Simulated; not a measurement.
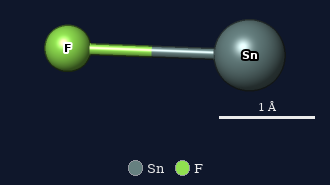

Figure 1. The structure as given in the input (ball-and-stick view, seen at a tilt). Sticks mark near contacts. Bond lengths as drawn: F–Sn 1.95 Å.

**SnF: geometry relaxation**

The run: geometry relaxation of SnF, multiplicity 2. Method and program: PBE0/def2-SVP, UKS, core potentials def2-SVP.

Figures and captions count atoms from 1; the log counts them from 0 in places.

Input:
```yaml
basis:
  gaussian: {orbitals: def2-SVP}
crystal:
  periodic: [false, false, false]
  atoms:
    - {symbol: Sn, position_ang: [0.338900, -0.053700, 1.423200]}
    - {symbol: F, position_ang: [0.966900, -1.775900, 0.754300]}
magnetization: {spin_polarized: true, initial_magnetization: 1}
relax: {}
hamiltonian: {xc: {name: PBE0}}
```

Command:
```bash
dft run in.yaml --threads 1 --pin off --max-ram 3480MiB --events-out events.jsonl --progress --plain --runs-dir runs
```

The program's output:
```
The last accepted step is kept in runs//last_step.txt (removed where the run ends without a failure and the disk answers)
Functional definition: PBE0
  name "PBE0"
  parameter a = 0.25
  parameter kappa = 0.804
  parameter beta = 0.06672455060314922
  exchange = (1 - a)*pbe_x(kappa = kappa, mu = beta*pi^2/3) + a*exact_x
  correlation = pbe_c(beta = beta)
516 factors; integrals over basis functions are off by at most 2.6e-4 eV
mean field evaluation 1: about -8541.2161 eV, gradient 2.6e1 eV
mean field evaluation 2: about -8513.0432 eV, gradient 9.1e1 eV
mean field evaluation 4: about -8543.6399 eV, gradient 1.1e0 eV
mean field evaluation 8: about -8543.6634 eV, gradient 1.7e-2 eV
mean field evaluation 16: about -8543.5793 eV, gradient 2.6e0 eV
mean field -8543.66338325 eV, -313.9738382315 hartree, gradient 4.0e-5 eV, S^2 0.752997; 1 other end points of the search recorded, 0 dependent functions left out
the calculation of the forces begins
reference -8543.66340460 eV, -313.9738390159 hartree; 16, 15 occupied and 24, 25 virtual orbitals, 516 factors
relax step   1: F+E_penalty+E_count = -8543.66338325 eV  Δ(F+E_penalty+E_count) = +0.000e0 eV  max|allowed force component| = 2.331e-1 eV/Å  Δτ_max = 0.0000 Å  (45 SCF iters, accepted)
these checks for a lower state are left out or cut short: starts, cluster_reference, orbital_swaps, neighbouring_geometries, increment
516 factors; integrals over basis functions are off by at most 2.6e-4 eV
mean field evaluation 32: about -8543.6649 eV, gradient 9.1e-6 eV
mean field -8543.66489632 eV, -313.9738938355 hartree, gradient 9.1e-6 eV, S^2 0.752996; 0 other end points of the search recorded, 0 dependent functions left out
the calculation of the forces begins
reference -8543.66491762 eV, -313.9738946183 hartree; 16, 15 occupied and 24, 25 virtual orbitals, 516 factors
relax step   2: F+E_penalty+E_count = -8543.66489632 eV  Δ(F+E_penalty+E_count) = -1.513e-3 eV  max|allowed force component| = 1.910e-2 eV/Å  Δτ_max = 0.0053 Å  (32 SCF iters, accepted)
these checks for a lower state are left out or cut short: starts, cluster_reference, orbital_swaps, neighbouring_geometries, increment
516 factors; integrals over basis functions are off by at most 2.6e-4 eV
mean field -8543.66490691 eV, -313.9738942248 hartree, gradient 3.3e-5 eV, S^2 0.752996; 0 other end points of the search recorded, 0 dependent functions left out
the calculation of the forces begins
reference -8543.66492821 eV, -313.9738950075 hartree; 16, 15 occupied and 24, 25 virtual orbitals, 516 factors
relax step   3: F+E_penalty+E_count = -8543.66490691 eV  Δ(F+E_penalty+E_count) = -1.059e-5 eV  max|allowed force component| = 1.381e-4 eV/Å  Δτ_max = 0.0005 Å  (22 SCF iters, accepted)
```

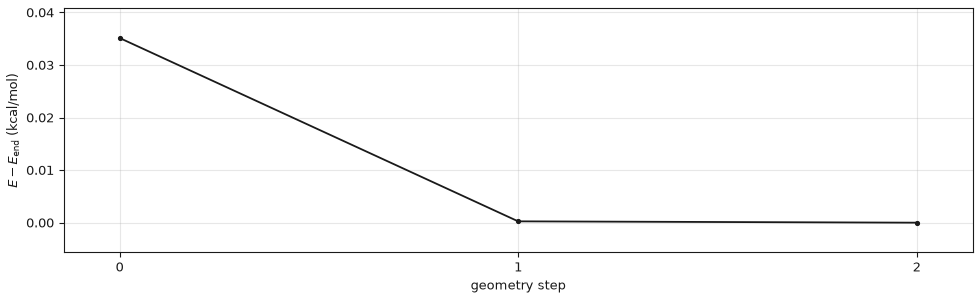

Figure 2. Progress of the relaxation, step by step (the first geometry is step 0 here and step 1 in the log). The largest moves after the best rigid fit, 0.006 Å, are those of Sn1 and F2. Largest moves by element: F 0.006 Å, Sn 0.006 Å. Among the contacts that change: Sn1–F2 1.951 → 1.963 Å. Over 2 geometry steps the energy falls by 0.04 kcal/mol. The largest force component goes from 0.23 to 0.00014 eV/Å. (Atoms are counted from 1 in the order of the input.)

```
516 factors; integrals over basis functions are off by at most 2.6e-4 eV
mean field -8543.66490691 eV, -313.9738942248 hartree, gradient 3.3e-5 eV, S^2 0.752996; 2 other end points of the search recorded, 0 dependent functions left out
the calculation of the forces begins
reference -8543.66492821 eV, -313.9738950075 hartree; 16, 15 occupied and 24, 25 virtual orbitals, 516 factors
Total energy: -8543.66492821 eV, -313.9738950075 hartree
Atom 0 at     0.337027    -0.048563     1.425195 Å, force    -0.000050     0.000138     0.000054 eV/Å
Atom 1 at     0.968773    -1.781037     0.752305 Å, force     0.000050    -0.000138    -0.000054 eV/Å
Dipole moment:    -0.180631     0.495355     0.192395 e Å
```

Trajectory as extended XYZ (Å, eV, eV/Å), 3 frames, from step=1 to step=3:
```
2
Properties=species:S:1:pos:R:3:forces:R:3 step=1 energy=-8543.66338
Sn    0.3389   -0.0537    1.4232   -0.0850   0.2331   0.0905
F     0.9669   -1.7759    0.7543    0.0850  -0.2331  -0.0905
2
Properties=species:S:1:pos:R:3:forces:R:3 step=2 energy=-8543.66490
Sn    0.3372   -0.0490    1.4250   -0.0070   0.0191   0.0074
F     0.9686   -1.7806    0.7525    0.0070  -0.0191  -0.0074
2
Properties=species:S:1:pos:R:3:forces:R:3 step=3 energy=-8543.66491
Sn    0.3370   -0.0486    1.4252   -0.0001   0.0001   0.0001
F     0.9688   -1.7810    0.7523    0.0001  -0.0001  -0.0001
```

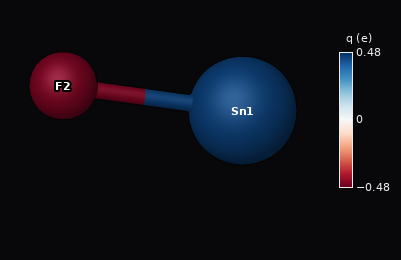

Figure 3. Mulliken charges, as the colour of each atom (ball-and-stick view, seen at a tilt; atoms are numbered from 1 in the order of the input). By element: Sn +0.46 and F −0.46 e.

Summary:

- outcome: converged
- total energy: −313.973895 hartree
- basis functions: 40
- largest force: 0.000 eV/Å
- ⟨S²⟩: 0.753
- SCF solution under orbital rotations: stable
- dipole moment: 2.70 D
- hardware: 1 thread of Arm Neoverse V2, 24 GiB of memory available, shared host
- wall time: 5.7 s
- peak memory: 0.1 GiB
